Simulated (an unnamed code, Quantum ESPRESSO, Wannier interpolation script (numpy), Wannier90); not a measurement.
# honeycomb GaBi sheet capped with F on both sides: topological class of the filled bands

Do the filled bands of honeycomb GaBi sheet capped with F on both sides carry a topological index?

Calculated with the unnamed code; PBE, plane waves, spinors with spin–orbit coupling.

## 1. Set-up

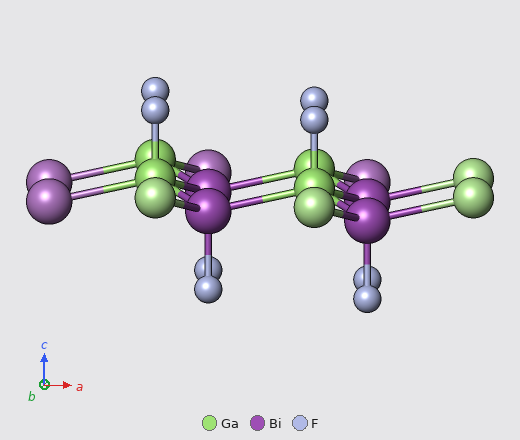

The starting structure, seen nearly edge on (gallium green, bismuth purple, fluorine light blue). 2×2×1 cells are drawn. Some periodic images of atoms are drawn too.

The cell holds 4 atoms: 1 Ga, 1 Bi and 2 F. Cell: a = 4.788 Å, b = 4.788 Å, c = 17.440 Å, α = 90.0°, β = 90.0°, γ = 120.0°. own sheet built from covalent radii, 13 A of vacuum; start for a relaxation. Vacuum lies along c.

 

## 2. Coarse relaxation

The built sheet is only a guess, so atoms and in-plane cell are relaxed first, cheaply: no spin–orbit coupling and a coarse mesh. The height of the cell is held.

File input.yaml:

```yaml
crystal:
  lattice:
    - [4.787586, 0.0, 0.0]
    - [-2.393793, 4.146171, 0.0]
    - [0.0, 0.0, 17.44]
  atoms:
    - { symbol: Ga, position: [0.33333333, 0.66666667, 0.5209289] }
    - { symbol: Bi, position: [0.66666667, 0.33333333, 0.48652523] }
    - { symbol: F, position: [0.33333333, 0.66666667, 0.62356651] }
    - { symbol: F, position: [0.66666667, 0.33333333, 0.36897936] }
kpoints:
  mp_grid: { grid: [4, 4, 1] }
scf:
  occupations: { method: fermi_dirac, width: 0.05 }
  max_iter: 100
hamiltonian:
  xc: pbe
relax:
  adjacent_minimum: "off"
  f_tol: 0.05
  max_steps: 40
  cell: { fix: [c, alpha, beta] }
```

Command:

```console
> dft run input.yaml --threads 4 --pin off --max-ram 10240MiB --backend cpu --events-out ev --progress --plain --runs-dir out
```

Numbers of over 12 decimals in the logs are rounded to 6 here.

The log of the run:

```text
Engine: dft, aarch64-unknown-linux-gnu
Pseudopotentials: kind: paw
Pseudopotential: Ga, paw, valence charge 13, recommended cutoff 420 eV (normal), Ga.paw
Pseudopotential: Bi, paw, valence charge 15, recommended cutoff 420 eV (normal), Bi.paw
Pseudopotential: F, paw, valence charge 7, recommended cutoff 420 eV (normal), F.paw
Functional definition: PBE
  parameter kappa = 0.804
[...]
cell:  # Å, volume = 360.1432 Å³
    - [4.883139, 0, 0]
    - [-2.441569, 4.228922, 0]
    - [0, 0, 17.44]
  atoms:
    - { symbol: Ga, position: [0.333333, 0.666667, 0.517717] }
    - { symbol: Bi, position: [0.666667, 0.333333, 0.489069] }
    - { symbol: F, position: [0.333333, 0.666667, 0.620989] }
    - { symbol: F, position: [0.666667, 0.333333, 0.372225] }
[key lines of the parts left out:]
SCF converged after 6 iterations
Free energy (F): -17795.801534 eV
Fermi energy:    -3.916179 eV
P = ⅓ Tr σ = 0.0112 GPa (0.112 kbar)
```

Run time: 6.3 s. Hardware: 4 threads of Arm Neoverse V2, shared host; peak memory 0.59 GiB.

The steps of the relaxation:

| step | energy less that of the first step (eV) | largest force component (eV/Å) | pressure (GPa) | volume (Å³) |
| --- | --- | --- | --- | --- |
| 1 | 0.0000 | 0.2650 | 0.15 | 346.19 |
| 2 | 0.0309 | 0.4744 | 0.33 | 356.58 |
| 3 | -0.0153 | 0.0577 | 0.07 | 355.02 |
| 4 | -0.0150 | 0.0224 | 0.00 | 357.91 |
| 5* | -0.0227 | 0.0228 | 0.04 | 357.91 |
| 6 | -0.0221 | 0.0070 | 0.01 | 360.14 |
| 7* | -0.0232 | 0.0069 | 0.01 | 360.14 |

Relaxation steps marked * repeat the geometry before them on a plane-wave basis chosen anew for their cell, so energy and pressure can jump there. Relaxation step 2 was tried and not accepted.

The run keeps the 6 symmetry operations that it works with, so distortions that break them were not tested.

| cell as run | before | after | change |
| --- | --- | --- | --- |
| a (Å) | 4.788 | 4.883 | +2.0 % |
| b (Å) | 4.788 | 4.883 | +2.0 % |

The atoms that moved most (Å, along periodic axes as changes of fractional coordinates times the final cell, across vacuum about the mean position):

| atom | dx | dy | dz | length |
| --- | --- | --- | --- | --- |
| F4 | 0.000 | 0.000 | 0.057 | 0.057 |
| Ga1 | 0.000 | 0.000 | -0.056 | 0.056 |
| F3 | 0.000 | 0.000 | -0.045 | 0.045 |
| Bi2 | 0.000 | 0.000 | 0.044 | 0.044 |

The relaxed structure:

```xyz
4
Lattice="4.8831 0.0000 0.0000 -2.4416 4.2289 0.0000 0.0000 0.0000 17.4400" Properties=species:S:1:pos:R:3
Ga    0.0000    2.8193    9.0290
Bi    2.4416    1.4096    8.5294
F     0.0000    2.8193   10.8300
F     2.4416    1.4096    6.4916
```

## 3. Relaxation

A finer mesh and a tighter force limit carry the relaxation on; a new start also renews the basis for the changed cell.

File input.yaml:

```yaml
crystal:
  lattice:
    - [4.8831387353, 0.0, 0.0]
    - [-2.4415693676, 4.228922195, 0.0]
    - [0.0, 0.0, 17.44]
  atoms:
    - { symbol: Ga, position: [0.3333333333, 0.6666666667, 0.517717096] }
    - { symbol: Bi, position: [0.6666666667, 0.3333333333, 0.4890692055] }
    - { symbol: F, position: [0.3333333333, 0.6666666667, 0.6209885656] }
    - { symbol: F, position: [0.6666666667, 0.3333333333, 0.372225133] }
kpoints:
  mp_grid: { grid: [6, 6, 1] }
scf:
  occupations: { method: fermi_dirac, width: 0.05 }
  max_iter: 100
hamiltonian:
  xc: pbe
relax:
  adjacent_minimum: "off"
  f_tol: 0.01
  max_steps: 60
  cell: { fix: [c, alpha, beta] }
```

The log of the run:

```text
[...]
Crystal: 4 atoms, lattice volume = 360.143 Å³
Basis set: ecut = 420 eV, 7013 PW (Γ), exchange–correlation on 72×72×240 points (8 copies of the dense FFT grid, shifted against one another)
Bands: 26, of which v1, the nominal top of the filled ones, is band 21 counted from 1 (20 counted from 0)
Symmetry: 6 space group operations
[...]
k-points: 7 of 36 (time reversal used)
[...]
--- Relaxed structure (4 steps of the walk, 3 accepted, 1 SCFs on fresh bases) ---
[...]
cell:  # Å, volume = 356.4705 Å³
    - [4.858176, -2.8719909851143477e-11, 0]
    - [-2.429088, 4.207304, 0]
    - [0, 0, 17.44]
  atoms:
    - { symbol: Ga, position: [0.333333, 0.666667, 0.518309] }
    - { symbol: Bi, position: [0.666667, 0.333333, 0.488503] }
    - { symbol: F, position: [0.333333, 0.666667, 0.621507] }
    - { symbol: F, position: [0.666667, 0.333333, 0.371681] }
[key lines of the parts left out:]
SCF converged after 6 iterations
Free energy (F): -17795.848528 eV
Fermi energy:    -3.898854 eV
P = ⅓ Tr σ = -0.0059 GPa (-0.059 kbar)
```

It took 5.9 s on 4 threads; peak memory 0.64 GiB.

Relaxation path:

| step | energy less that of the first step (eV) | largest force component (eV/Å) | pressure (GPa) | volume (Å³) |
| --- | --- | --- | --- | --- |
| 1 | 0.0000 | 0.0299 | -0.05 | 360.14 |
| 2 | 0.0001 | 0.0844 | -0.07 | 357.44 |
| 3 | -0.0025 | 0.0150 | -0.02 | 357.29 |
| 4 | -0.0030 | 0.0043 | 0.00 | 356.47 |
| 5* | -0.0014 | 0.0041 | -0.01 | 356.47 |

Relaxation steps marked * repeat the geometry before them on a plane-wave basis chosen anew for their cell, so energy and pressure can jump there. Relaxation step 2 was tried and not accepted.

The run keeps the 6 symmetry operations that it works with, so distortions that break them were not tested.

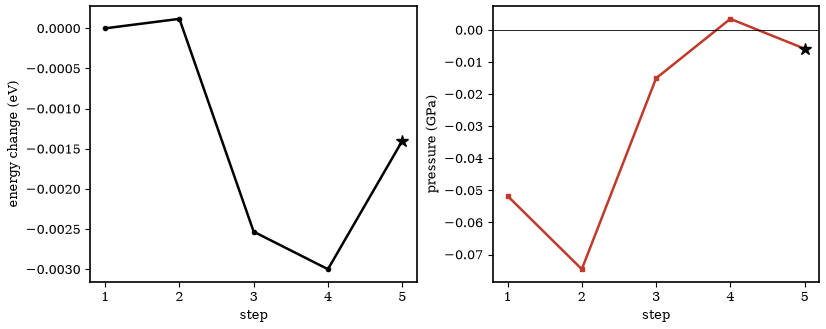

Energy and pressure along the relaxation. Stars mark steps on a basis chosen anew.

| cell as run | before | after | change |
| --- | --- | --- | --- |
| a (Å) | 4.883 | 4.858 | -0.5 % |
| b (Å) | 4.883 | 4.858 | -0.5 % |

The atoms that moved most (Å, along periodic axes as changes of fractional coordinates times the final cell, across vacuum about the mean position):

| atom | dx | dy | dz | length |
| --- | --- | --- | --- | --- |
| Ga1 | 0.000 | 0.000 | 0.010 | 0.010 |
| Bi2 | 0.000 | 0.000 | -0.010 | 0.010 |
| F4 | 0.000 | 0.000 | -0.009 | 0.009 |
| F3 | 0.000 | 0.000 | 0.009 | 0.009 |

## 4. The state with spin–orbit coupling, the unnamed code

Spin–orbit coupling can change the order of the bands, so the run uses two-component states.

File input.yaml:

```yaml
crystal:
  lattice:
    - [4.8581757509, 0.0, 0.0]
    - [-2.4290878754, 4.2073036163, 0.0]
    - [0.0, 0.0, 17.44]
  atoms:
    - { symbol: Ga, position: [0.3333333333, 0.6666666667, 0.5183089941] }
    - { symbol: Bi, position: [0.6666666667, 0.3333333333, 0.4885034027] }
    - { symbol: F, position: [0.3333333333, 0.6666666667, 0.6215067089] }
    - { symbol: F, position: [0.6666666667, 0.3333333333, 0.3716808944] }
kpoints:
  mp_grid: { grid: [5, 5, 1] }
  band_path:
    path:
      - [0.0, 0.0, 0.0]
      - [0.5, 0.0, 0.0]
      - [0.3333333333, 0.3333333333, 0.0]
      - [0.0, 0.0, 0.0]
    npoints: 15
scf:
  occupations: { method: fermi_dirac, width: 0.05 }
  n_extra_bands: 12
  max_iter: 120
hamiltonian:
  xc: pbe
magnetization:
  noncollinear: true
  spin_orbit: true
output:
  write_bands: true
  eigenvalues: true
checkpoint:
  write: ck
```

The log of the run:

```text
[...]
non-collinear run that drives no moment, with spin-orbit: no starting moment large enough to seed its density (crystal.atoms[].spin), no starting occupations that ask for one, no magnetisation constraint and no magnetic field, so the semilocal B_xc is pinned to zero
Crystal: 4 atoms, lattice volume = 356.470 Å³
Basis set: ecut = 420 eV, 6953 PW (Γ)
[...]
k-point 0: bands = [... 38 lower, -4.9381, -4.9381, -4.5065, -4.5065, -3.4118, -3.4118, -2.0537, -2.0537, ... 8 higher]
  k-point 1: bands = [... 38 lower, -6.0699, -5.8864, -4.4982, -4.3576, -2.7755, -2.5688, -1.8279, -1.7099, ... 8 higher]
  k-point 2: bands = [... 38 lower, -6.5140, -6.4746, -4.7578, -4.7283, -2.5285, -2.4725, -1.2433, -1.2066, ... 8 higher]
  k-point 4: bands = [... 38 lower, -6.5853, -6.5147, -5.5374, -4.9998, -1.8552, -1.0142, -0.7836, -0.6352, ... 8 higher]
[key lines of the parts left out:]
SCF converged after 9 iterations
Magnetization: |M| = 0.0000 μB,  M = (+0.0000, +0.0000, +0.0000) μB
Free energy (F): -17837.746917 eV
Fermi energy:    -3.855329 eV
```

Elapsed: 32 s, on 4 threads; peak memory 1.7 GiB; 2.1 min of CPU time.

Read from the output:

* Fermi energy: -3.855 eV
* gap, the smaller of mesh and path: 0.757 eV

The run, held to time reversal, converged; its Fermi energy lies at -3.86 eV on this program's zero.

## 5. Topological invariants

The run restarts from the converged density, follows the filled states over planes of the zone, and reads parities where the symmetry of the state allows it.

input.yaml, the sections that differ from step 4:

```yaml
kpoints:
  mp_grid: { grid: [5, 5, 1] }
checkpoint:
  read: ck
output:
  topological_invariants: true
# crystal, scf, hamiltonian, magnetization: as in step 4
```

The log of the run:

```text
[...]
Crystal: 4 atoms, lattice volume = 356.470 Å³
Basis set: ecut = 420 eV, 6953 PW (Γ)
Bands: 54, of which v1, the nominal top of the filled ones, is band 42 counted from 1 (41 counted from 0)
Symmetry: 6 space group operations + 6 with time reversal
[...]
k-points: 5 of 25 (time reversal used)
[...]
--- Topological invariants of the lowest 42 bands, as many as the electrons (of this functional, at the state reached) ---
  two sampled axes: the sheet's index is ν = 1
  bands 42 and 43 are separated throughout the plane, as estimated from the states at the SCF's k-points
  smallest direct gap kept (no minimum is searched for): 0.9203 eV, known to 8.5e-4 eV, at k = (0.0500, 0.0500, 0.0000) in reciprocal vectors
  plane       ν
  k3 = 0      1
[key lines of the parts left out:]
Converged-ψ floor refinement (derivative, response, wavefunction or occupation consumer): ⟨swp⟩=7.6  Hψ=1951  notcnv=0
SCF converged after 3 iterations
Magnetization: |M| = 0.0000 μB,  M = (+0.0000, +0.0000, +0.0000) μB
Free energy (F): -17837.746917 eV
Fermi energy:    -3.855484 eV
```

Elapsed: 24 s, on 4 threads; peak memory 1.6 GiB; 87 s of CPU time.

Planes of the zone:

| normal | place | result |
| --- | --- | --- |
| b3 | centre | ν = 1 |

The Z₂ index is 1: the filled bands are those of a quantum spin Hall system, with protected edge states across the direct gap.

## 6. Summary of results

| Property | Result |
| --- | --- |
| direct gap between filled and empty bands | open |
| Z₂ index of the sheet | 1 |

**Reading.** The Z₂ index is 1: the filled bands are those of a quantum spin Hall system, with protected edge states across the direct gap. Semilocal functionals can invert narrow gaps falsely.

[Logs and program files are shortened in this print: banners, set-up blocks, solver, clock and traceback lines can be left out without a mark of their own.]

[Logs are printed without paths, hosts, clocks, repeated set-up lines and the standing remarks that a program may print on its own settings, such as how far it seeks lower states.]

[Hosts, paths, dates, database ids (printed as entryN), source tags and the programs' standing remarks are cut or masked in the printed files.]

[Where a cell is said to come from a database of computed structures, the database is the Materials Project.]

[Lattice constants of own cells that a recipe calls measured were typed without a cited source.]

[This study's Quantum ESPRESSO runs used version 7.5.]
